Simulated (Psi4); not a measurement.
# BNH5F (SMILES [NH3+][BH2-]F), step by step

Aim: a structure relaxation (PBEh-3c/def2-mSVP), then vibrational wavenumbers, then a single-point energy (CCSD(T)/cc-pVDZ) of BNH5F. 

Program for the calculation: Psi4 1.11.

### 1 The structure to begin with

The species is BNH5F (8 atoms), meant as a singlet with charge 0. SMILES: `[NH3+][BH2-]F`. Geometry: relaxed at GFN2-xTB. The run starts from this shape.

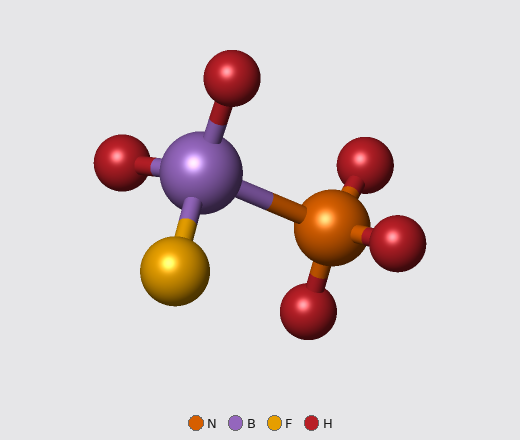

The structure, seen from a chosen angle (nitrogen orange, boron purple, fluorine amber, hydrogen red).

### 2 A structure relaxation at PBEh-3c/def2-mSVP (density fitting) (run 1)

job.in reads:

```
memory 1600 mb

molecule {
  N     -0.428710     0.654160    -0.301360
  B      0.376980    -0.651520     0.381570
  F      1.282920    -0.962000    -0.620650
  H     -0.840330     0.326110    -1.168980
  H      0.273320     1.358140    -0.504890
  H     -1.138480     1.018220     0.322540
  H      0.912890    -0.237120     1.359870
  H     -0.438580    -1.505990     0.531890
}

set reference rks
set geom_maxiter 60

optimize("pbeh-3c")
```

Command:

```console
psi4 job.in job.out -n 1
```

job.out:

```text
Psi4 1.11 release

gradient() will perform analytic gradient computation.

   => Loading Basis Set <=

    Name: DEF2-MSVP
    Role: ORBITAL
    Keyword: BASIS

   => PBEH3C: Empirical Dispersion <=

        s6 =       1.000000
        s8 =       0.000000
        a1 =       0.486000
        a2 =       4.500000

         ---------------------------------------------------------
                                   SCF
                              RKS Reference
                        1 Threads,   1525 MiB Core
         ---------------------------------------------------------

  ==> Geometry <==

    Molecular point group: c1
    Full point group: C1

    Geometry (in Angstrom), charge = 0, multiplicity = 1:

       Center              X                  Y                   Z               Mass
    ------------   -----------------  -----------------  -----------------  -----------------
         N           -0.862546646049     0.966538336253    -0.071678716028    14.003074004430
         B           -0.056856646049    -0.339141663747     0.611251283972    11.009305360000
         F            0.849083353951    -0.649621663747    -0.390968716028    18.998403162730
[... 4 lines of this table left out ...]
         H           -0.872416646049    -1.193611663747     0.761571283972     1.007825032230

  Running in c1 symmetry.

  Rotational constants: A =      1.04767  B =      0.29585  C =      0.25484 [cm^-1]
  Rotational constants: A =  31408.40274  B =   8869.28996  C =   7639.98296 [MHz]
  Nuclear repulsion =   76.454778753258708

  Charge       = 0
  Multiplicity = 1
  Electrons    = 26
  Nalpha       = 13
  Nbeta        = 13

  ==> Algorithm <==

  SCF Algorithm Type is DF.
  DIIS enabled.
  MOM disabled.
  Fractional occupation disabled.
  Guess Type is SAD.
  Energy threshold   = 1.00e-08
  Density threshold  = 1.00e-08
  Integral threshold = 1.00e-12

  ==> Primary Basis <==

  Basis Set: DEF2-MSVP
    Blend: DEF2-MSVP
    Number of shells: 31
    Number of basis functions: 55
    Number of Cartesian functions: 58
    Spherical Harmonics?: true
    Max angular momentum: 2

  ==> DFT Potential <==

   => LibXC <=

    Version 7.1.2

   => Composite Functional: PBEH3C <=

    PBE Hybrid based 3C composite method with a small basis set, gCP and D3(BJ)

    Deriv               =              1
    GGA                 =           TRUE
    Meta                =          FALSE

    Exchange Hybrid     =           TRUE
    MP2 Hybrid          =          FALSE

   => Exchange Functionals <=

    0.5800     XC_GGA_X_PBE

   => Exact (HF) Exchange <=

    0.4200               HF

   => Correlation Functionals <=

    1.0000     XC_GGA_C_PBE

   => LibXC Density Thresholds  <==

    XC_GGA_C_PBE:  1.00E-12
    XC_GGA_X_PBE:  1.00E-15

   => Molecular Quadrature <=

    Radial Scheme          =       TREUTLER
    Pruning Scheme         =           NONE
    Nuclear Scheme         =       TREUTLER

    Blocking Scheme        =         OCTREE
    BS radius alpha        =              1
    Pruning alpha          =              1
    Radial Points          =             75
    Spherical Points       =            302
    Total Points           =         173276
    Total Blocks           =           1362
    Max Points             =            256
    Max Functions          =             53
    Weights Tolerance      =       1.00E-15

   => Loading Basis Set <=

    Name: (DEF2-MSVP AUX)
    Role: JKFIT
    Keyword: DF_BASIS_SCF

  ==> Integral Setup <==

  DFHelper Memory: AOs need 0.009 GiB; user supplied 0.876 GiB.
  SCF_SUBTYPE=INCORE selected. In-core MEM_DF algorithm will be used.
  Using in-core AOs.

  ==> MemDFJK: Density-Fitted J/K Matrices <==

    J tasked:                   Yes
    K tasked:                   Yes
    wK tasked:                   No
    Memory [MiB]:               897
    Algorithm:                 Core
    Schwarz Cutoff:           1E-12
    Mask sparsity (%):       0.4628
    Fitting Condition:        1E-10

   => Auxiliary Basis Set <=

  Basis Set: (DEF2-MSVP AUX)
    Blend: DEF2-UNIVERSAL-JKFIT
    Number of shells: 105
    Number of basis functions: 319
    Number of Cartesian functions: 375
    Spherical Harmonics?: true
    Max angular momentum: 4

  Cached 100.0% of DFT collocation blocks in 0.242 [GiB].

  Minimum eigenvalue in the overlap matrix is 1.4509518451E-02.
  Reciprocal condition number of the overlap matrix is 3.0591231633E-03.
    Using symmetric orthogonalization.

  ==> Pre-Iterations <==

  SCF Guess: Superposition of Atomic Densities via on-the-fly atomic UHF (no occupation information).

   -------------------------
    Irrep   Nso     Nmo
   -------------------------
     A         55      55
   -------------------------
    Total      55      55
   -------------------------

  ==> Iterations <==

                           Total Energy        Delta E     RMS |[F,P]|

[... 1 line left out ...]
   @DF-RKS iter   1:  -182.01099774816629   -5.20052e-01   9.65938e-03 DIIS/ADIIS
[... 3 lines left out ...]
   @DF-RKS iter   5:  -182.13524819254303   -5.34433e-05   7.14230e-05 DIIS
[... 3 lines left out ...]
   @DF-RKS iter   9:  -182.13525392323302   -7.50333e-11   2.97711e-08 DIIS
[... 33 lines left out ...]
  @DF-RKS Final Energy:  -182.13525392323501
[... 6 lines left out ...]
    DFT Exchange-Correlation Energy =     -13.6359130894751068
[... 17 lines left out ...]
 Dipole X            :          2.6022477           -3.9319962           -1.3297485
[... 123 lines left out ...]
	                                 ==> Convergence Check <==
[... 89 lines left out ...]
    Weights Tolerance      =       1.00E-15
[... 60 lines left out ...]
   @DF-RKS iter   2:  -182.13757702105218   -1.26578e-05   2.36783e-04 DIIS/ADIIS
[... 3 lines left out ...]
   @DF-RKS iter   6:  -182.13762816372227   -6.56257e-09   2.86451e-07 DIIS
[... 9 lines left out ...]
    Final Occupation by Irrep:
[... 11 lines left out ...]
    Two-Electron Energy =                 156.0858169575471379
[... 3 lines left out ...]
    Total Energy =                       -182.1376281638510193
[... 59 lines left out ...]
    Weights Tolerance      =       1.00E-15
[... 56 lines left out ...]
	  Convergence Criteria     1.00e-06 *    3.00e-04 *             o    1.20e-03 *             o
[... 92 lines left out ...]
   @DF-RKS iter   1:  -182.13783026137332   -9.55516e-04   6.17839e-05 DIIS
[... 3 lines left out ...]
   @DF-RKS iter   5:  -182.13783763366453   -1.48903e-08   7.14088e-07 DIIS
[... 3 lines left out ...]
  Energy and wave function converged.
[... 17 lines left out ...]
    One-Electron Energy =                -399.9638550755950064
[... 3 lines left out ...]
    VV10 Nonlocal Energy =                  0.0000000000000000
[... 17 lines left out ...]
 Dipole Z            :         -2.0000523            1.4588662           -0.5411861
[... 97 lines left out ...]
	   Step    Total Energy     Delta E     Max Force     RMS Force      Max Disp      RMS Disp
[... 93 lines left out ...]
   @DF-RKS iter   0:  -182.13974142056009   -1.82140e+02   2.92124e-04
[... 3 lines left out ...]
   @DF-RKS iter   4:  -182.13789871319861   -7.46538e-08   2.50814e-06 DIIS
[... 3 lines left out ...]
   @DF-RKS iter   8:  -182.13789872387437   -1.08002e-12   3.96898e-09 DIIS
[... 17 lines left out ...]
    Nuclear Repulsion Energy =             75.5093677355764328
[... 3 lines left out ...]
    Empirical Dispersion Energy =           0.0123282388510863
[... 17 lines left out ...]
 Dipole Y            :         -1.7429428            3.5528516            1.8099088
[... 93 lines left out ...]
	Measures of convergence in internal coordinates in au.
[... 96 lines left out ...]
                           Total Energy        Delta E     RMS |[F,P]|
[... 4 lines left out ...]
   @DF-RKS iter   3:  -182.13790748747098   -1.92548e-07   3.06005e-06 DIIS
[... 3 lines left out ...]
   @DF-RKS iter   7:  -182.13790749996124   -2.55795e-12   7.41762e-09 DIIS
[... 17 lines left out ...]
    Nuclear Repulsion Energy =             75.5001901993207696
[... 3 lines left out ...]
    Empirical Dispersion Energy =           0.0123090325110228
[... 17 lines left out ...]
 Dipole Y            :         -1.7527460            3.5647676            1.8120216
[... 93 lines left out ...]
	Measures of convergence in internal coordinates in au.
[... 96 lines left out ...]
                           Total Energy        Delta E     RMS |[F,P]|
[... 4 lines left out ...]
   @DF-RKS iter   3:  -182.13790891232048   -1.55452e-08   1.68975e-06 DIIS
[... 3 lines left out ...]
  Energy and wave function converged.
[... 17 lines left out ...]
    Virtual:

      14A      0.083317    15A      0.148639    16A      0.151907
      17A      0.176959    18A      0.226684    19A      0.286563
      20A      0.340886    21A      0.378500    22A      0.399762
[... 10 lines of this table left out ...]
      53A      9.297539    54A     18.997175    55A     32.828651

    Final Occupation by Irrep:
              A
    DOCC [    13 ]
    NA   [    13 ]
    NB   [    13 ]

  @DF-RKS Final Energy:  -182.13790891550485

   => Energetics <=

    Nuclear Repulsion Energy =             75.4947932599381772
    One-Electron Energy =                -400.0295246572209180
    Two-Electron Energy =                 156.0050342879534355
    DFT Exchange-Correlation Energy =     -13.6205149864714166
    Empirical Dispersion Energy =           0.0123031802958365
    VV10 Nonlocal Energy =                  0.0000000000000000
    Total Energy =                       -182.1379089155048518

Computation Completed

Properties will be evaluated at   0.000000,   0.000000,   0.000000 [a0]

Properties computed using the SCF density matrix

 Multipole Moments:

 ------------------------------------------------------------------------------------
     Multipole            Electronic (a.u.)      Nuclear  (a.u.)        Total (a.u.)
 ------------------------------------------------------------------------------------

 L = 1.  Multiply by 2.5417464519 to convert [e a0] to [Debye]
 Dipole X            :          2.8540129           -4.2149913           -1.3609784
 Dipole Y            :         -1.7563370            3.5682193            1.8118822
 Dipole Z            :         -1.9984486            1.4506109           -0.5478377
 Magnitude           :                                                    2.3313742

 ------------------------------------------------------------------------------------

	total time  =          1 seconds =       0.02 minutes

         ------------------------------------------------------------
                                   SCF GRAD
         ------------------------------------------------------------

  ==> Geometry <==

    Molecular point group: c1
    Full point group: C1

    Geometry (in Angstrom), charge = 0, multiplicity = 1:

       Center              X                  Y                   Z               Mass
    ------------   -----------------  -----------------  -----------------  -----------------
         N           -0.875567447349     0.984631542690    -0.073608750159    14.003074004430
         B           -0.053951270918    -0.328958085571     0.595625887762    11.009305360000
         F            0.871651212492    -0.682976018415    -0.384587407090    18.998403162730
[... 4 lines of this table left out ...]
         H           -0.940890000231    -1.140469480225     0.788129128880     1.007825032230

  Nuclear repulsion =   75.494793259938177

   => Molecular Quadrature <=

    Radial Scheme          =       TREUTLER
    Pruning Scheme         =           NONE
    Nuclear Scheme         =       TREUTLER

    Blocking Scheme        =         OCTREE
    BS radius alpha        =              1
    Pruning alpha          =              1
    Radial Points          =             75
    Spherical Points       =            302
    Total Points           =         173345
    Total Blocks           =           1345
    Max Points             =            256
    Max Functions          =             53
    Weights Tolerance      =       1.00E-15

  -Total Gradient:
     Atom            X                  Y                   Z
    ------   -----------------  -----------------  -----------------
       1        0.000012014457    -0.000062238289     0.000081678290
       2        0.000026194683     0.000016543365    -0.000068695823
       3       -0.000065045351    -0.000006990212     0.000117197456
[... 4 lines of this table left out ...]
       8       -0.000027524354     0.000015396723     0.000051588543

	total time  =          1 seconds =       0.02 minutes

    			-----------------------------------------

    			 OPTKING 3.0: for geometry optimizations

    			        with contributions from

    			-----------------------------------------

	                            ===> Fragment 1 <==

	 Z (Atomic Numbers)          Masses                          Geom
	       7.000000            14.003074         -1.65458268  1.86068395 -0.13910038
	       5.000000            11.009305         -0.10195313 -0.62164069  1.12556980
	       9.000000            18.998403          1.64718207 -1.29063763 -0.72676487
[... 4 lines of this table left out ...]
	       1.000000             1.007825         -1.77802441 -2.15517497  1.48934821

	 - Coordinate -           - BOHR/RAD -       - ANG/DEG -
	 R(1,2)           =         3.189355           1.687734
	 R(1,4)           =         1.917840           1.014877
	 R(1,5)           =         1.917835           1.014875
[... 24 lines of this table left out ...]
	 D(6,1,2,8)       =         1.037155          59.424591

	        --- Internal Coordinate Step in ANG or DEG, aJ/ANG or AJ/DEG ---
	-------------------------------------------------------------------------------
	           Coordinate      Previous         Force          Change          New
	           ----------      --------        ------          ------        ------
	               R(1,2)       1.68773        0.00031        0.00010       1.68783
	               R(1,4)       1.01488       -0.00006       -0.00002       1.01486
	               R(1,5)       1.01487       -0.00005       -0.00001       1.01486
[... 24 lines of this table left out ...]
	           D(6,1,2,8)      59.42459        0.00000        0.00915      59.43374
	-------------------------------------------------------------------------------

	                                 ==> Convergence Check <==

	Measures of convergence in internal coordinates in au.

	Criteria marked as inactive (o), active & met (*), and active & unmet ( ).

	----------------------------------------------------------------------------------------------
	   Step    Total Energy     Delta E     Max Force     RMS Force      Max Disp      RMS Disp
	----------------------------------------------------------------------------------------------
	  Convergence Criteria     1.00e-06 *    3.00e-04 *             o    1.20e-03 *             o
	----------------------------------------------------------------------------------------------
	     6    -182.13790892   -1.42e-06      7.94e-05 *    2.09e-05 o    6.10e-04 *    1.70e-04 o  ~
	----------------------------------------------------------------------------------------------

Next Geometry in Ang
	Fragment 1 (Ang)

	    N  -0.8755443102   0.9846929080  -0.0737396467
	    B  -0.0539674897  -0.3289643800   0.5956635634
	    F   0.8717738001  -0.6831012495  -0.3844950166
[... 4 lines of this table left out ...]
	    H  -0.9410135290  -1.1404262105   0.7880172261

    Final optimized geometry and variables:
    Molecular point group: c1
    Full point group: C1

    Geometry (in Angstrom), charge = 0, multiplicity = 1:

    N           -0.875567447349     0.984631542690    -0.073608750159
    B           -0.053951270918    -0.328958085571     0.595625887762
    F            0.871651212492    -0.682976018415    -0.384587407090
[... 4 lines of this table left out ...]
    H           -0.940890000231    -1.140469480225     0.788129128880

    Psi4 run time: 0:00:15.13

[set-up sections that repeat, and orbital energies of the middle runs, are left out above]
```

Standard output:

```text
Optimizer: Optimization complete!
```

Wall time 16 s (1 thread of AMD EPYC 9R45 (Zen 5), shared host); peak memory 0.52 GiB.

Step by step:

| step | energy from the first frame kept (eV) | largest force (eV/Å) |
| --- | --- | --- |
| 0 | 0.0000 | 0.7924 |
| 1 | -0.0646 | 0.2713 |
| 2 | -0.0703 | 0.1349 |
| 3 | -0.0720 | 0.0420 |
| 4 | -0.0722 | 0.0248 |
| 5 | -0.0722 | 0.0069 |

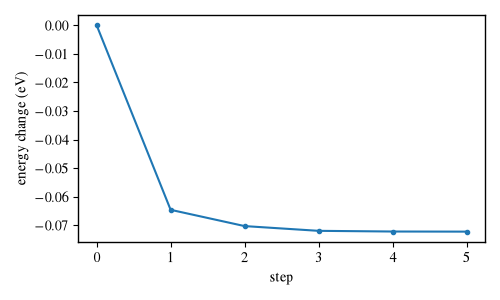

Energy along the run.

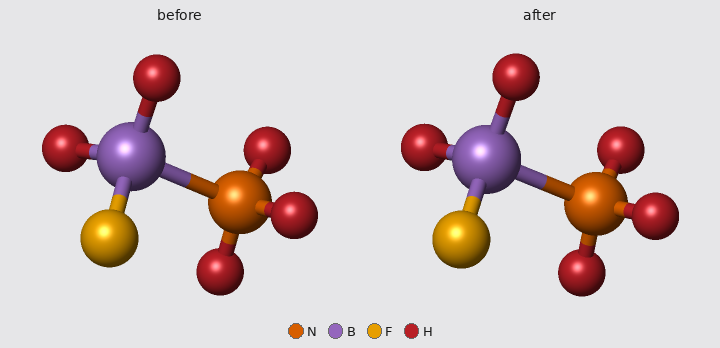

Before and after, at one scale.

After the run. Bond lengths: N1–B2 1.688 Å, B2–F3 1.394 Å, N1–H4 1.015 Å, N1–H5 1.015 Å, N1–H6 1.014 Å, B2–H7 1.217 Å, B2–H8 1.217 Å. Some angles: N1–B2–F3 104.0°, N1–B2–H7 103.1°, N1–B2–H8 103.1°, F3–B2–H7 115.2°, F3–B2–H8 115.2°, B2–N1–H4 111.2°, B2–N1–H5 111.2°, B2–N1–H6 109.8°, H7–B2–H8 114.0°, H4–N1–H5 108.0°.

(Part 1 of 2 ends here.)
